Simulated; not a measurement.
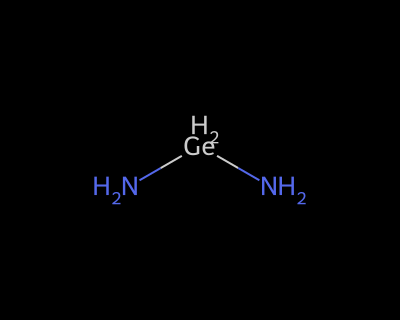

Skeletal drawing of a molecule.

Transcribe the drawing into SMILES.

Answer. [NH2][GeH2][NH2]

Give the formula, hydrogens included.

Answer. GeH6N2.

An optimisation with PBE0-D4/def2-TZVP gave a structure of which point group?

Answer. C2.

The parts below concern this one geometry. Atoms keep their numbers from picture to picture. Computed geometry: PBE0-D4/def2-TZVP optimisation.

### Dipole moment

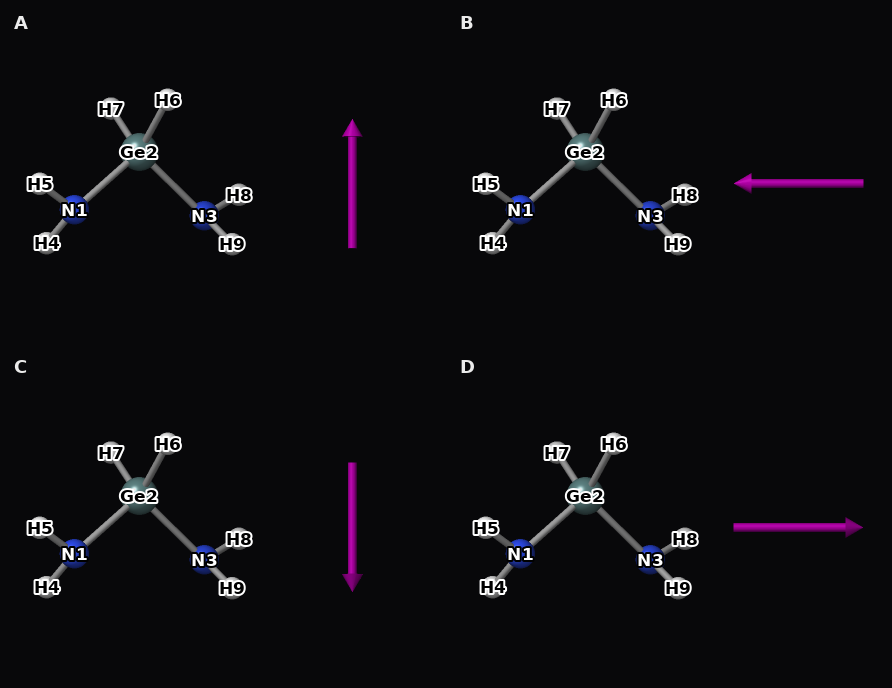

The same molecule four times, each with an arrow. Properties computed with RKS r2SCAN-D4/def2-TZVPP.

Which arrow points along the dipole moment, from the negative to the positive end?

Answer. A. The dipole moment is 0.48 D; it points from the side of H4, H9 to the side of H6, H7 (the outermost atoms at the two ends).

### Vibrations

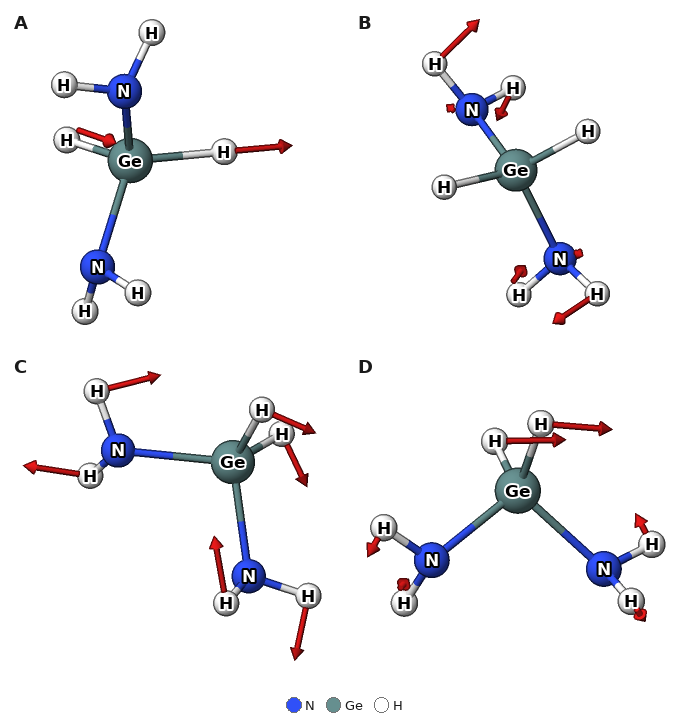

4 normal modes of one molecule or complex, as arrows. Harmonic vibrations computed with RKS PBE0-D4/def2-TZVP at a stationary point of the same level.

Match the panels to the wavenumbers 308 cm⁻¹, 760 cm⁻¹, 926 cm⁻¹, 2104 cm⁻¹.

Answer. A: 2104 cm⁻¹, out-of-phase stretching of 2 Ge–H bonds
B: 308 cm⁻¹
C: 926 cm⁻¹, Ge–N–H bending
D: 760 cm⁻¹, H–Ge–N bending

### Charges

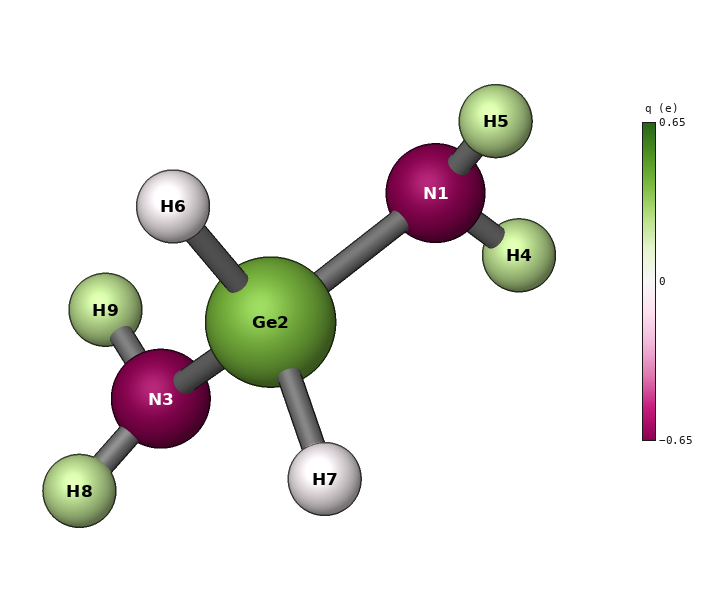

Atoms are coloured by their Mulliken charges. Properties computed with RKS PBE0-D4/def2-TZVP.

Give the Mulliken charges atom by atom.

| atom | value (e) |
| --- | --- |
| N1 | −0.64 |
| Ge2 | 0.40 |
| N3 | −0.64 |
| H4 | 0.24 |
| H5 | 0.23 |
| H6 | −0.03 |
| H7 | −0.03 |
| H8 | 0.23 |
| H9 | 0.24 |

Mulliken values depend strongly on the basis set and can even reverse the polarity of a bond.

Wall time of the runs with 9 atoms in the input: r2SCAN-D4/def2-TZVPP single point, 1.7 s; PBE0-D4/def2-TZVP relaxation, 8 s; PBE0-D4/def2-TZVP vibrational analysis, 41 s. They ran on 2 threads (processor not recorded). This isn't a like-for-like benchmark. The program was a development build.
